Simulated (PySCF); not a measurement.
# C$_{4}$H$_{4}$F$_{3}$O$_{2}$P: what the fields show

The calculation's input:

```
{"job": {"kind": "nmr", "xc": "PBE0", "basis": "pcSseg-1"}, "charge": 0, "multiplicity": 1}
C      3.170668    -0.813056     0.525420
C      2.106150    -0.260921     0.497172
P      0.566425     0.615799     0.558851
O      0.301486     1.400064     1.759752
O      0.593771     1.478816    -0.784203
C     -0.638427    -0.744298     0.193931
C     -2.009044    -0.168736     0.414092
F     -2.108979     1.065575    -0.109600
F     -2.980204    -0.897326    -0.164906
F     -2.328147    -0.071458     1.702606
H      4.099838    -1.306623     0.528282
H      0.249117     2.358667    -0.612091
H     -0.484391    -1.585110     0.868946
H     -0.538942    -1.071865    -0.840369
```

Command:

```sh
OMP_NUM_THREADS=1 python probes_run.py task.json out
```

Geometry: GFN2-xTB.

The calculation used PySCF, PBE0/pcSseg-1, SCF density, gas phase, non-relativistic.

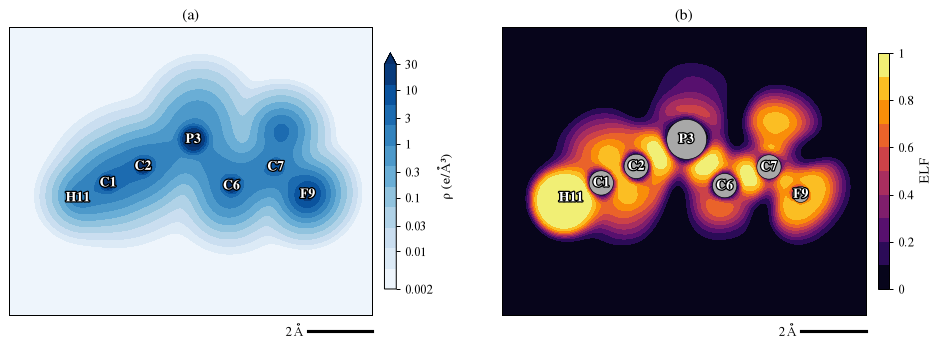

Figure 1. (a) electron density; (b) ELF on the plane of atoms C2, P3 and C6. Grey discs cover the atomic cores in the ELF map.

What do the fields say about this system?

Answer. The section cuts through C, P, F and H sites.
C–C (1.20 Å): ρ at the midpoint is about 2.8 e/Å³; the ELF peaks at about 0.85 between the atoms: a short, multiple covalent bond.
C–F (1.35 Å): ρ at the midpoint is about 2.3 e/Å³, with its minimum of 1.9 e/Å³ about 0.5 Å from C; the ELF peaks at about 0.85 between the atoms; a shared but strongly polarised pair.
C–P (1.77 Å): ρ is about 1.2 e/Å³ halfway; the ELF peaks at about 0.95 between the atoms, as expected for a covalent bond.
C–P (1.85 Å): the density is about 1.2 e/Å³ at the midpoint; the ELF peaks at about 0.95 between the atoms; localised, covalent bonding.
The ELF also peaks beside F9, away from the bonds: lone-pair regions.

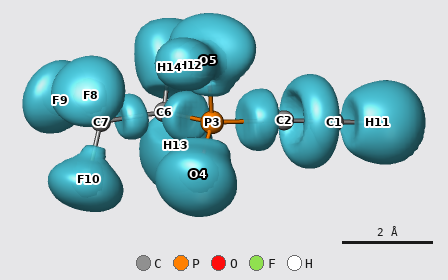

Figure 2. Isosurface of the electron localisation function at 0.75 (cyan), seen from one side. Core shells and regions of very low density are left out.

What do the ELF domains correspond to?

Answer. At this value the surface marks out two regions between bonded C–C atoms (shared pairs), two regions between bonded C–P atoms (shared pairs), three regions around hydrogen nuclei, three regions on F in which the atom's valence shell and bonds are merged, one region wrapped around O (its lone pairs, merged into a ring or cap) and one joined region spread over several atoms (H, O), in which their bonds and any lone pairs are merged. Profiles from the grid: C–F (1.33 Å): the ELF peaks at about 0.85 between the atoms, as expected for a polar covalent bond.

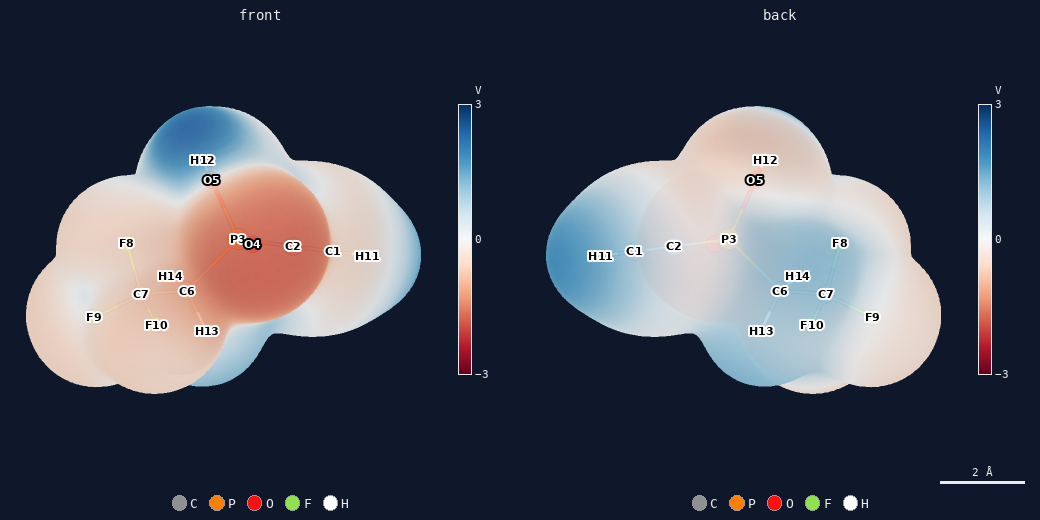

Figure 3. The molecular electrostatic potential painted on the density surface at 0.001 e/bohr³, seen from the front and from behind; red is negative and blue positive.

Where is the surface potential most negative and most positive?

Answer. The most negative region (about −1.8 V) lies over O4, the most positive (about +2.3 V) over H12. O4 is a likely acceptor of a hydrogen bond.

How polar is the molecule by this calculation?

Answer. Its dipole moment is 4.00 D.

Time and hardware: the PBE0/pcSseg-1 NMR shielding run behind this (14 atoms in its input) took 41 s (wall time) on one thread of Arm Neoverse V1, with a peak memory of 0.91 GiB. The host was shared with other jobs.
